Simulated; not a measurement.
# Sc3Be: a trial structure relaxed

Where does Sc3Be go from the start given, Ni3Sn (D0_19) type (P6_3/mmc, No. 194)?

Method: DFT r2SCAN, scalar-relativistic, plane waves, PAW.

**1. The starting structure**

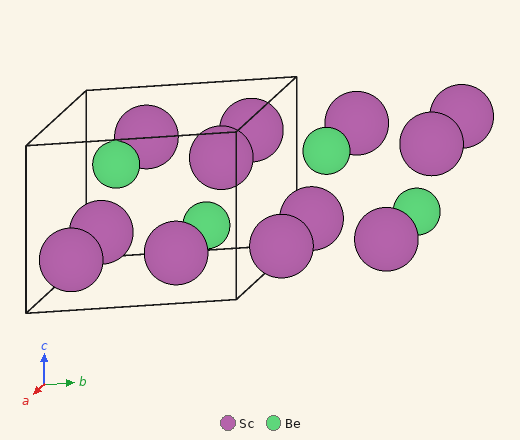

The starting structure, seen slightly off an axis (scandium pink, beryllium green). 1×2×1 cells are drawn.

Structure file:

```
Sc Be
1.0
     5.76075    0.00000    0.00000
    -2.88038    4.98896    0.00000
     0.00000    0.00000    4.62389
Sc Be
6 2
Direct
  0.83300 0.66600 0.25000
  0.16700 0.83300 0.75000
  0.33400 0.16700 0.25000
  0.16700 0.33400 0.75000
  0.83300 0.16700 0.25000
  0.66600 0.83300 0.75000
  0.33333 0.66667 0.25000
  0.66667 0.33333 0.75000
```

**2. Quick check of gap, pressure and forces**

Contents of input.yaml:

```yaml
crystal:
  lattice:
    - [5.7607539696, 0.0, 0.0]
    - [-2.8803769848, 4.9889592826, 0.0]
    - [0.0, 0.0, 4.6238939007]
  atoms:
    - { symbol: Sc, position: [0.833, 0.666, 0.25] }
    - { symbol: Sc, position: [0.167, 0.833, 0.75] }
    - { symbol: Sc, position: [0.334, 0.167, 0.25] }
    - { symbol: Sc, position: [0.167, 0.334, 0.75] }
    - { symbol: Sc, position: [0.833, 0.167, 0.25] }
    - { symbol: Sc, position: [0.666, 0.833, 0.75] }
    - { symbol: Be, position: [0.3333333333, 0.6666666667, 0.25] }
    - { symbol: Be, position: [0.6666666667, 0.3333333333, 0.75] }
basis:
  ecutwfc: 500
kpoints:
  mp_grid: { grid: [6, 6, 4] }
hamiltonian:
  xc: r2scan
scf:
  occupations: { method: gaussian, width: 0.1 }
  lower_state_search: "off"
output:
  forces: true
  stress: true
  eigenvalues: true
```

Started as:

```sh
$ dft run input.yaml --threads 1 --pin off --max-ram 2560MiB --backend cpu --events-out ev --progress --plain --runs-dir out
```

Log, shortened:

```text
[...]
SCF converged after 7 iterations
Free energy (F): -13027.962625 eV
[...]
E sigma→0 (E₀):  -13027.943028 eV
Entropy (-TS):   -0.039194 eV (-4.899 meV/atom)
Fermi energy:    11.733318 eV
[...]
--- Forces (eV/Å), atoms counted from 1 ---
  atom   1  Sc     0.00000000    -1.43780011     0.00000000
  atom   2  Sc     1.24517142    -0.71890005     0.00000000
  atom   3  Sc     1.24517142     0.71890005     0.00000000
  atom   4  Sc     0.00000000     1.43780011     0.00000000
  atom   5  Sc    -1.24517142     0.71890005     0.00000000
  atom   6  Sc    -1.24517142    -0.71890005     0.00000000
  atom   7  Be     0.00000000    -0.00000000     0.00000000
  atom   8  Be    -0.00000000     0.00000000     0.00000000
[...]
--- Stress (GPa, compression-positive) ---
       16.665153       0.000000       0.000000
        0.000000      16.665153       0.000000
        0.000000       0.000000      15.456401
  P = ⅓ Tr σ = 16.2622 GPa (162.622 kbar)
--- Band table (eV; the first three rows and the last of 21) ---
[...]
```

Run time: 17 s. Hardware: 1 thread of Intel Xeon 6975P-C (Granite Rapids), shared host; peak memory 0.77 GiB.

The probe gives pressure 16.3 GPa, largest force 1.44 eV/Å, gap on this mesh none (metal). Stress or forces are large, so a loose relaxation on a coarse mesh comes first.

(Continued in part 2 of 3.)
